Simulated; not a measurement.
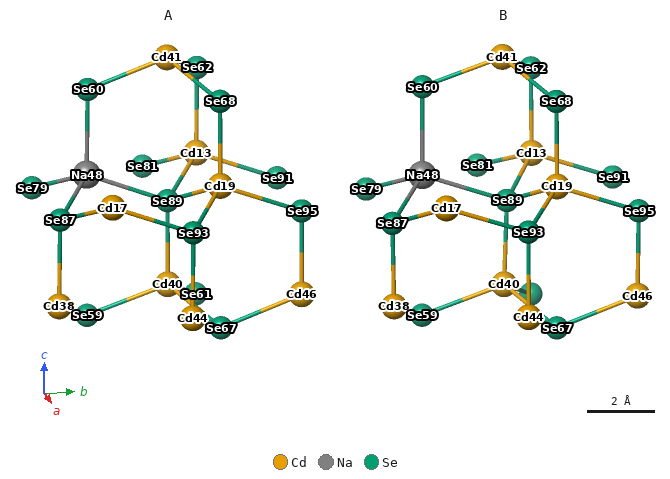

Two geometries of a defect cell of composition Cd₄₇NaSe₄₈, drawn at one scale. One is the start of a relaxation, the other its converged end. The picture is a ball-and-stick view of the atoms within 5.0 Å of the atom that moves most (axes of the cell of the calculation (origin shifted)), seen slightly off an axis.

The calculation used an electronic-structure code, DFT, PBEsol, PAW, plane waves. Settings: plane-wave cutoff 420 eV; k-point mesh 1 × 1 × 1; mesh shifted by (0.25, 0.25, 0.25); collinear spin; atoms relaxed in a fixed cell; force threshold 0.03 eV/Å; at most 80 steps.

Q: Which of the two is the end point?

A: Structure B is the relaxed one. The atom that moves furthest is Se89 (0.16 Å along [−1 2 0]). By element the largest moves are Se 0.16 Å, Cd 0.09 Å, Na 0.04 Å. The cell stays as it was. Some distances before and after: Na48–Se79 2.590 → 2.737 Å, Cd13–Se89 2.725 → 2.587 Å, Na48–Se87 2.627 → 2.755 Å, Na48–Se89 2.616 → 2.744 Å. Among the angles between lasting bonds that change: Cd13–Se89–Cd40 107.9° → 112.0°, Se87–Na48–Se89 106.9° → 110.2°, Cd40–Se89–Na48 110.4° → 107.2°. Over 3 geometry steps the energy falls by 0.598 eV per cell of the calculation. The largest force component goes from 0.81 to 0.021 eV/Å. The program noted that the starting moments weren't kept. The run took 35 s on 1 × NVIDIA GB300 Max-Q with 8 threads of Arm Neoverse-V2, peak memory 3.2 GiB.
